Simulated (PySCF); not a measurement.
## CH7NSi: one change and its effect

System: CH7NSi.
Method of the first run: GIAO PBE0/STO-3G NMR shielding, non-relativistic, gas phase (PySCF 2.14.0).

The geometry comes from this level: PBE0-D3(BJ)/def2-SVP. Text and figures count atoms from 1; the logs count them from 0 in places.

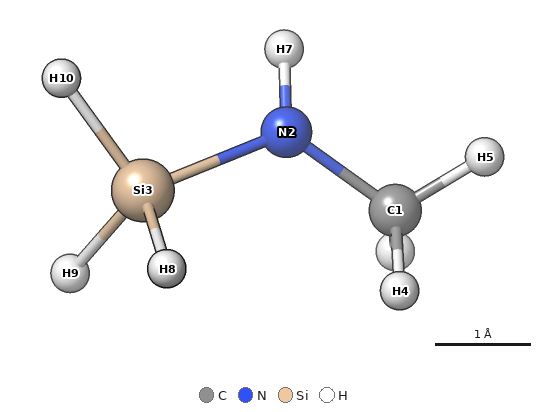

**Figure 1.** The structure as given in the input (ball-and-stick view, seen at a tilt; atoms are numbered from 1 in the order of the input).

**The input, the first run**
```
{"job": {"kind": "nmr", "xc": "PBE0", "basis": "STO-3G", "pop": true}, "charge": 0, "multiplicity": 1}
C     -1.333892    -0.108755     0.043676
N     -0.102541     0.642302     0.016793
Si     1.471681    -0.072336     0.091603
H     -1.198465    -1.067068    -0.483209
H     -2.141710     0.428317    -0.481302
H     -1.700215    -0.348285     1.061742
H     -0.193107     1.594445     0.352816
H      1.585034    -1.103225    -0.986534
H      1.818759    -0.762409     1.382451
H      2.461782     1.027049    -0.115400
```

The first line tells a small driver script what to run in PySCF; the rest is the geometry in Å.

Launched with:
```bash
OMP_NUM_THREADS=1 python <driver script> task.json out
```

Hardware: 1 CPU thread, shared host.

**Output (the first run)**
```
coarse grid: 8112 points
cycle   1  E = -381.7410876071  dE = -9.763e-02  |g| = 3.857e-01  |ddm| = 3.529e+00
cycle   2  E = -381.7445545134  dE = -3.467e-03  |g| = 3.828e-01  |ddm| = 1.052e+00
cycle   3  E = -381.7883625250  dE = -4.381e-02  |g| = 1.589e-02  |ddm| = 5.479e-01
cycle   4  E = -381.7884559193  dE = -9.339e-05  |g| = 4.902e-03  |ddm| = 3.556e-02
cycle   5  E = -381.7884650488  dE = -9.130e-06  |g| = 6.056e-04  |ddm| = 8.745e-03
final grid: 71736 points
cycle   6  E = -381.7699087500  dE = -3.873e-06  |g| = 2.756e-03  |ddm| = 9.531e-03
cycle   7  E = -381.7699093364  dE = -5.864e-07  |g| = 2.438e-03  |ddm| = 7.487e-03
cycle   8  E = -381.7699112217  dE = -1.885e-06  |g| = 1.254e-04  |ddm| = 3.547e-03
cycle   9  E = -381.7699112269  dE = -5.124e-09  |g| = 1.960e-05  |ddm| = 2.016e-04
cycle  10  E = -381.7699112270  dE = -1.137e-10  |g| = 4.276e-06  |ddm| = 3.023e-05
converged SCF energy = -381.7699112270

GIAO shielding tensors (ppm)
atom      isotropic    diamagn.    paramagn.     s11        s22        s33       span
  0 C      199.025     244.557     -45.532    180.856    186.016    230.204     49.348
  1 N      339.985     311.393      28.592    291.240    311.537    417.178    125.938
  2 Si     570.366     867.756    -297.390    527.894    545.203    638.001    110.106
  3 H       31.614      31.378       0.236     26.310     29.737     38.796     12.486
  4 H       31.114      29.688       1.426     26.373     27.887     39.083     12.710
  5 H       31.509      30.305       1.205     27.228     28.459     38.841     11.614
  6 H       35.316      31.655       3.661     23.466     32.624     49.857     26.391
  7 H       30.471      31.374      -0.903     26.436     28.202     36.774     10.338
  8 H       30.488      30.964      -0.476     26.698     27.935     36.831     10.133
  9 H       30.509      30.549      -0.040     26.546     27.986     36.996     10.450
```

For the second run the input was changed thus:
```diff
-"basis": "STO-3G"
+"basis": "6-31G"
```

How does the second run compare with the first run?

The total energy of the second run is 2799.4 kcal/mol lower, which measures the change of settings and not a stability. The HOMO goes from −3.30 to −6.29 eV. The LUMO goes from 7.99 to 1.04 eV. The dipole moment goes from 0.61 to 1.10 D. Of all shieldings, the largest change is that of Si3, by −99.5 ppm. The SCF takes 11 iterations against 10. The basis functions go from 26 to 45.

**Output (the second run)**
```
coarse grid: 8112 points
cycle   1  E = -386.2373210769  dE =  4.022e-02  |g| = 3.391e-01  |ddm| = 2.621e+00
cycle   2  E = -386.2103576867  dE =  2.696e-02  |g| = 4.818e-01  |ddm| = 8.321e-01
cycle   3  E = -386.2649310260  dE = -5.457e-02  |g| = 3.034e-02  |ddm| = 5.156e-01
cycle   4  E = -386.2651264192  dE = -1.954e-04  |g| = 1.377e-02  |ddm| = 4.333e-02
cycle   5  E = -386.2651747753  dE = -4.836e-05  |g| = 1.692e-03  |ddm| = 1.282e-02
cycle   6  E = -386.2651757083  dE = -9.330e-07  |g| = 2.939e-04  |ddm| = 2.837e-03
final grid: 71736 points
cycle   7  E = -386.2310868885  dE = -4.212e-06  |g| = 5.464e-03  |ddm| = 1.050e-02
cycle   8  E = -386.2310813377  dE =  5.551e-06  |g| = 7.338e-03  |ddm| = 1.242e-02
cycle   9  E = -386.2310943782  dE = -1.304e-05  |g| = 6.188e-04  |ddm| = 7.210e-03
cycle  10  E = -386.2310944682  dE = -8.998e-08  |g| = 5.395e-05  |ddm| = 5.305e-04
cycle  11  E = -386.2310944689  dE = -7.465e-10  |g| = 1.395e-05  |ddm| = 8.307e-05
converged SCF energy = -386.2310944689

GIAO shielding tensors (ppm)
atom      isotropic    diamagn.    paramagn.     s11        s22        s33       span
  0 C      167.373     241.634     -74.261    145.833    155.969    200.319     54.486
  1 N      275.755     323.297     -47.542    238.655    263.802    324.808     86.153
  2 Si     470.867     880.191    -409.323    424.875    443.391    544.336    119.461
  3 H       30.284      28.699       1.584     25.722     28.778     36.352     10.631
  4 H       29.826      28.553       1.273     24.842     27.529     37.106     12.265
  5 H       30.019      28.327       1.692     24.950     27.993     37.115     12.165
  6 H       34.230      32.070       2.159     23.279     31.952     47.457     24.178
  7 H       28.025      28.888      -0.863     24.090     26.542     33.442      9.352
  8 H       27.836      28.529      -0.693     23.664     25.891     33.952     10.289
  9 H       28.081      29.054      -0.973     24.179     26.245     33.817      9.638
```

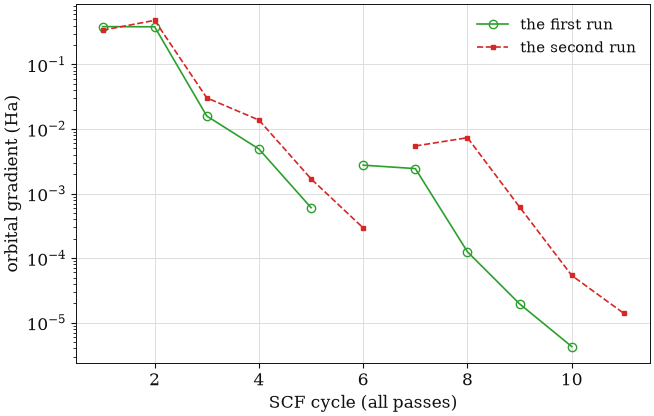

**Figure 2.** Convergence of the two runs: orbital gradient against the SCF cycle. A break in a curve parts two SCF passes (coarse and final grid). The first run takes 10 cycles in all, and the second run takes 11.

**The two runs side by side**

| quantity | the first run | the second run |
| --- | --- | --- |
| outcome | converged | converged |
| total energy (hartree) | −381.769911 | −386.231094 |
| HOMO (eV) | −3.30 | −6.29 |
| LUMO (eV) | 7.99 | 1.04 |
| dipole moment (D) | 0.61 | 1.10 |
| shielding of C1 (ppm) | 199.0 | 167.4 |
| shielding of N2 (ppm) | 340.0 | 275.8 |
| shielding of Si3 (ppm) | 570.4 | 470.9 |
| shielding of H6 (ppm) | 31.5 | 30.0 |
| shielding of H8 (ppm) | 30.5 | 28.0 |
| shielding of H9 (ppm) | 30.5 | 27.8 |
| shielding of H10 (ppm) | 30.5 | 28.1 |
| SCF iterations | 10 | 11 |
| basis functions | 26 | 45 |
| wall time (shared host) | 1.4 s | 2.7 s |

Hardware used for the timed runs behind this: one thread of Arm Neoverse V2. The machines were shared with other jobs.
